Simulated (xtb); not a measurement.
HfH₂BrClO₂: energy and gradient calculation

The run: energy and gradient calculation of HfH₂BrClO₂. Method and program: GFN2-xTB, ALPB solvent toluene (xtb 6.7.1 later snapshot).

The geometry was optimised with GFN2-xTB.

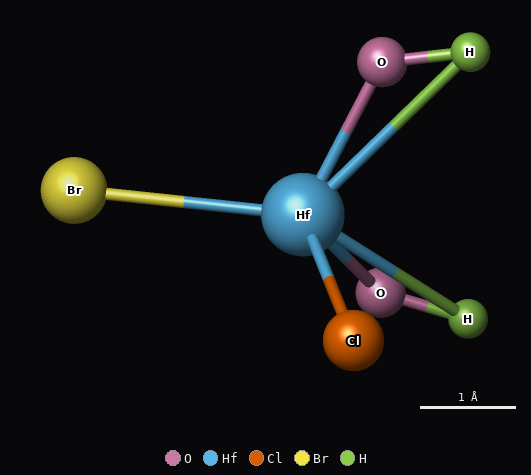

**Figure 1.** The structure as given in the input (ball-and-stick view, seen at a tilt). Sticks mark near contacts.

Input file (struc.xyz)
```
7
start
O     -0.90127     1.34013    -0.39255
Hf     0.42834     0.16327     0.12918
O      0.28894    -1.42350    -0.81325
Cl    -0.15047    -0.40076     2.23635
Br     2.65930     1.14292    -0.02140
H     -1.84621     1.18006    -0.31812
H     -0.47864    -2.00214    -0.82020
```

File xtb.inp
```
$gbsa
   gbsagrid=tight
$end
```

Run on 1 thread of Arm Neoverse N1, 16 GiB of memory available, shared host.

Launch command:
```bash
xtb struc.xyz -c 0 --uhf 0 --input xtb.inp --grad --alpb toluene | tee out.txt
```

The program's output
```
* xtb version 6.7.1
   ID    Z sym.   atoms
    1    8 O      1, 3
    2   72 Hf     2
    3   17 Cl     4
    4   35 Br     5
    5    1 H      6, 7

           -------------------------------------------------
          |                Calculation Setup                |
           -------------------------------------------------

          program call               : xtb struc.xyz -c 0 --uhf 0 --input xtb.inp --grad --alpb toluene
          coordinate file            : struc.xyz
          omp threads                :                     1

           -------------------------------------------------
          |                 G F N 2 - x T B                 |
           -------------------------------------------------

      * Hamiltonian:
        H0-scaling (s, p, d)           1.850000    2.230000    2.230000
        zeta-weighting                 0.500000
      * Dispersion:
        s8                             2.700000
        a1                             0.520000
        a2                             5.000000
        s9                             5.000000
      * Repulsion:
        kExp                           1.500000    1.000000
        rExp                           1.000000
      * Coulomb:
        alpha                          2.000000
        third order                    shell-resolved
        anisotropic                    true
        a3                             3.000000
        a5                             4.000000
        cn-shift                       1.200000
        cn-exp                         4.000000
        max-rad                        5.000000

      * Solvation model:               ALPB
        Solvent                        toluene
        Parameter file                 internal GFN2-xTB/ALPB
        Dielectric constant                7.0000E+00
        Reference state                gsolv [1 M gas/solution]
        Free energy shift                  2.2081E-03 Eh       1.3856E+00 kcal/mol
        Temperature                        2.9815E+02 K
        Density                            8.6700E-01 kg/L
        Solvent mass                       7.8110E+01 g/mol
        Interaction kernel             P16
        Born radius scaling (c1)           1.7172E+00
        Born radii integrator          GBOBC
        Born offset                        0.0000E+00 a0       0.0000E+00 AA
        H-bond correction              false
        Ion screening                  false
        Surface tension                    1.0000E-05 Eh       1.5569E+01 dyn/cm
        Grid points                               974 per atom

          ...................................................
          :                      SETUP                      :
          :.................................................:
          :  # basis functions                  40          :
          :  # atomic orbitals                  37          :
          :  # shells                           15          :
          :  # electrons                        32          :
          :  max. iterations                   250          :
          :  Hamiltonian                  GFN2-xTB          :
          :  restarted?                      false          :
          :  GBSA solvation                   true          :
          :  PC potential                    false          :
          :  electronic temp.          300.0000000     K    :
          :  accuracy                    1.0000000          :
          :  -> integral cutoff          0.2500000E+02      :
          :  -> integral neglect         0.1000000E-07      :
          :  -> SCF convergence          0.1000000E-05 Eh   :
          :  -> wf. convergence          0.1000000E-03 e    :
          :  Broyden damping             0.4000000          :
          :  net charge                          0          :
          :  unpaired electrons                  0          :
          ...................................................

 iter      E             dE          RMSdq      gap      omega  full diag
   1     -4.8842559 -0.488426E+01  0.362E+01    0.64       0.0  T
   2    -15.6126179 -0.107284E+02  0.291E+01    5.00       1.0  T
   3    -17.5803287 -0.196771E+01  0.181E+01    6.84       1.0  T
   4    -19.3525965 -0.177227E+01  0.883E+00    3.30       1.0  T
   5    -19.2924334  0.601631E-01  0.890E+00    3.68       1.0  T
   6    -18.7004215  0.592012E+00  0.867E+00    7.47       1.0  T
   7    -19.4967180 -0.796296E+00  0.427E+00    3.70       1.0  T
   8    -19.5011591 -0.444107E-02  0.363E+00    3.85       1.0  T
   9    -19.5433940 -0.422349E-01  0.161E+00    3.58       1.0  T
  10    -19.5415943  0.179966E-02  0.196E+00    3.35       1.0  T
  11    -19.5448707 -0.327637E-02  0.964E-01    4.24       1.0  T
  12    -19.5450754 -0.204715E-03  0.655E-01    4.16       1.0  T
  13    -19.5452303 -0.154922E-03  0.120E-01    4.00       1.0  T
  14    -19.5451432  0.871620E-04  0.176E-01    4.06       1.0  T
  15    -19.5452381 -0.949072E-04  0.530E-02    4.01       1.0  T
  16    -19.5452074  0.307343E-04  0.589E-02    3.97       1.0  T
  17    -19.5452387 -0.313034E-04  0.231E-02    3.99       1.6  T
  18    -19.5452385  0.168061E-06  0.197E-02    3.99       1.9  T
  19    -19.5452405 -0.205501E-05  0.209E-03    3.99      18.1  T
  20    -19.5452406 -0.213396E-07  0.171E-03    3.99      22.1  T
  21    -19.5452406  0.445702E-09  0.138E-03    3.99      27.4  T
  22    -19.5452406 -0.107555E-08  0.789E-04    3.99      47.9  T
  23    -19.5452406 -0.589395E-11  0.410E-04    3.99      92.1  T

   *** convergence criteria satisfied after 23 iterations ***

         #    Occupation            Energy/Eh            Energy/eV
      -------------------------------------------------------------
         1        2.0000           -1.0965294             -29.8381
       ...           ...                  ...                  ...
        10        2.0000           -0.4765238             -12.9669
        11        2.0000           -0.4741889             -12.9033
        12        2.0000           -0.4608885             -12.5414
        13        2.0000           -0.4605524             -12.5323
        14        2.0000           -0.4564239             -12.4199
        15        2.0000           -0.4491780             -12.2228
        16        2.0000           -0.4491459             -12.2219 (HOMO)
        17                         -0.3025109              -8.2317 (LUMO)
        18                         -0.3007172              -8.1829
        19                         -0.2950302              -8.0282
        20                         -0.2672857              -7.2732
        21                         -0.2516891              -6.8488
       ...                                ...                  ...
        37                          1.1104451              30.2167
      -------------------------------------------------------------
                  HL-Gap            0.1466351 Eh            3.9901 eV
             Fermi-level           -0.3758284 Eh          -10.2268 eV

 SCC (total)                   0 d,  0 h,  0 min,  0.014 sec
 SCC setup                      ...        0 min,  0.000 sec (  2.834%)
 Dispersion                     ...        0 min,  0.000 sec (  0.230%)
 classical contributions        ...        0 min,  0.000 sec (  0.064%)
 integral evaluation            ...        0 min,  0.001 sec ( 10.297%)
 iterations                     ...        0 min,  0.010 sec ( 67.801%)
 molecular gradient             ...        0 min,  0.003 sec ( 17.981%)
 printout                       ...        0 min,  0.000 sec (  0.677%)

         :::::::::::::::::::::::::::::::::::::::::::::::::::::
         ::                     SUMMARY                     ::
         :::::::::::::::::::::::::::::::::::::::::::::::::::::
         :: total energy             -19.479284763171 Eh    ::
         :: w/o Gsasa/hb/shift       -19.469090782213 Eh    ::
         :: gradient norm              0.003310559537 Eh/a0 ::
         :: HOMO-LUMO gap              3.990143521385 eV    ::
         ::.................................................::
         :: SCC energy               -19.545232701758 Eh    ::
         :: -> isotropic ES            0.063177050833 Eh    ::
         :: -> anisotropic ES         -0.012752494655 Eh    ::
         :: -> anisotropic XC         -0.021767176753 Eh    ::
         :: -> dispersion             -0.004726890353 Eh    ::
         :: -> Gsolv                  -0.011348018591 Eh    ::
         ::    -> Gelec               -0.001154037633 Eh    ::
         ::    -> Gsasa               -0.012402124097 Eh    ::
         ::    -> Ghb                  0.000000000000 Eh    ::
         ::    -> Gshift               0.002208143139 Eh    ::
         :: repulsion energy           0.065947938587 Eh    ::
         :: add. restraining           0.000000000000 Eh    ::
         :: total charge              -0.000000000000 e     ::
         :::::::::::::::::::::::::::::::::::::::::::::::::::::

           -------------------------------------------------
          |                Property Printout                |
           -------------------------------------------------

    * Orbital Energies and Occupations

         #    Occupation            Energy/Eh            Energy/eV
      -------------------------------------------------------------
         1        2.0000           -1.0965294             -29.8381
       ...           ...                  ...                  ...
         4        2.0000           -0.7338635             -19.9694
         5        2.0000           -0.6202221             -16.8771
         6        2.0000           -0.5737736             -15.6132
         7        2.0000           -0.5321614             -14.4809
         8        2.0000           -0.4922363             -13.3944
         9        2.0000           -0.4833116             -13.1516
        10        2.0000           -0.4765238             -12.9669
        11        2.0000           -0.4741889             -12.9033
        12        2.0000           -0.4608885             -12.5414
        13        2.0000           -0.4605524             -12.5323
        14        2.0000           -0.4564239             -12.4199
        15        2.0000           -0.4491780             -12.2228
        16        2.0000           -0.4491459             -12.2219 (HOMO)
        17                         -0.3025109              -8.2317 (LUMO)
        18                         -0.3007172              -8.1829
        19                         -0.2950302              -8.0282
        20                         -0.2672857              -7.2732
        21                         -0.2516891              -6.8488
        22                         -0.0825567              -2.2465
        23                          0.0173361               0.4717
        24                          0.0183681               0.4998
        25                          0.0189430               0.5155
        26                          0.0195217               0.5312
        27                          0.0231770               0.6307
       ...                                ...                  ...
        37                          1.1104451              30.2167
      -------------------------------------------------------------
                  HL-Gap            0.1466351 Eh            3.9901 eV
             Fermi-level           -0.3758284 Eh          -10.2268 eV

     #   Z          covCN         q      C6AA      α(0)
     1   8          1.504    -0.624    25.881     6.860
     2  72          3.045     1.130   131.304    24.667
     3   8          1.504    -0.624    25.878     6.860
     4  17          0.731    -0.375   111.036    16.118
     5  35          0.755    -0.171   189.169    22.174
     6   1          0.887     0.332     0.623     1.235
     7   1          0.886     0.332     0.623     1.235

 Mol. C6AA /au·bohr⁶  :       2200.344746
 Mol. C8AA /au·bohr⁸  :     149075.574713
 Mol. α(0) /au        :         79.150335

Wiberg/Mayer (AO) data.
largest (>0.10) Wiberg bond orders for each atom

 ---------------------------------------------------------------------------
     #   Z sym  total        # sym  WBO       # sym  WBO       # sym  WBO
 ---------------------------------------------------------------------------
     1   8      2.023 --     2      0.952     6      0.847
     2  72      3.902 --     5      1.060     1      0.952     3      0.952
                             4      0.867
     3   8      2.023 --     2      0.952     7      0.847
     4  17      1.096 --     2      0.867
     5  35      1.311 --     2      1.060
     6   1      0.890 --     1      0.847
     7   1      0.890 --     3      0.847
 ---------------------------------------------------------------------------

Topologies differ in total number of bonds
Writing topology from bond orders to xtbtopo.mol

molecular dipole:
                 x           y           z       tot (Debye)
 q only:       -0.575      -0.154      -0.595
   full:       -2.241      -0.880      -0.528       6.266
molecular quadrupole (traceless):
                xx          xy          yy          xz          yz          zz
 q only:        3.983       0.758       1.395       2.409       2.094      -5.378
  q+dip:       -6.973      -7.452       5.566       3.550       2.739       1.407
   full:       -7.474      -7.781       5.604       3.786       2.796       1.870

           -------------------------------------------------
          | TOTAL ENERGY              -19.479284763171 Eh   |
          | GRADIENT NORM               0.003310559537 Eh/α |
          | HOMO-LUMO GAP               3.990143521385 eV   |
           -------------------------------------------------

------------------------------------------------------------------------
------------------------------------------------------------------------
 total:
 *  cpu-time:     0 d,  0 h,  0 min,  0.025 sec
 * ratio c/w:     1.000 speedup
 SCF:
 *  cpu-time:     0 d,  0 h,  0 min,  0.015 sec
 * ratio c/w:     1.000 speedup
```

Standard error
```
normal termination of xtb
```

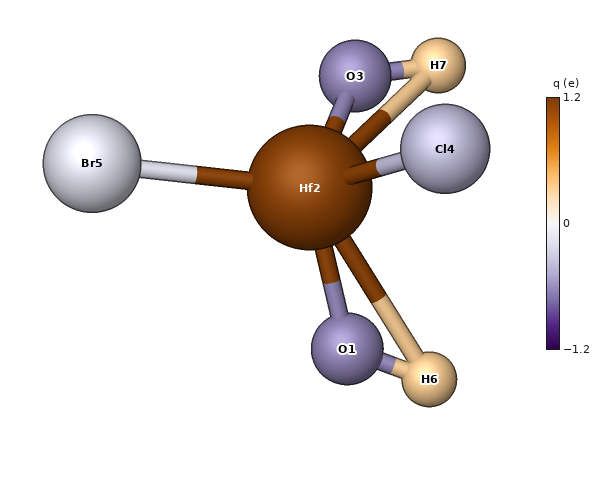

**Figure 2.** Mulliken charges, as the colour of each atom (ball-and-stick view, seen at a tilt; atoms are numbered from 1 in the order of the input). By element: O −0.62, Hf +1.13, Cl −0.38, Br −0.17 and H +0.33 e.

Key numbers

| quantity | value |
| --- | --- |
| outcome | converged |
| electrons treated | 32 |
| total energy | −19.479285 hartree |
| dispersion energy | −0.004727 hartree |
| solvation energy | −0.011348 hartree |
| basis functions | 40 |
| largest force | 0.089 eV/Å |
| HOMO | −12.22 eV |
| LUMO | −8.23 eV |
| dipole moment | 6.26 D |
| peak memory | 0.075 GiB |

Remarks

Settings chosen away from the usual ones: method = gfn2-xtb; task = gradient; x = {"surface_grid": "tight"}; geo = {"prev": "A"}; sm = ALPB; solvent = toluene.
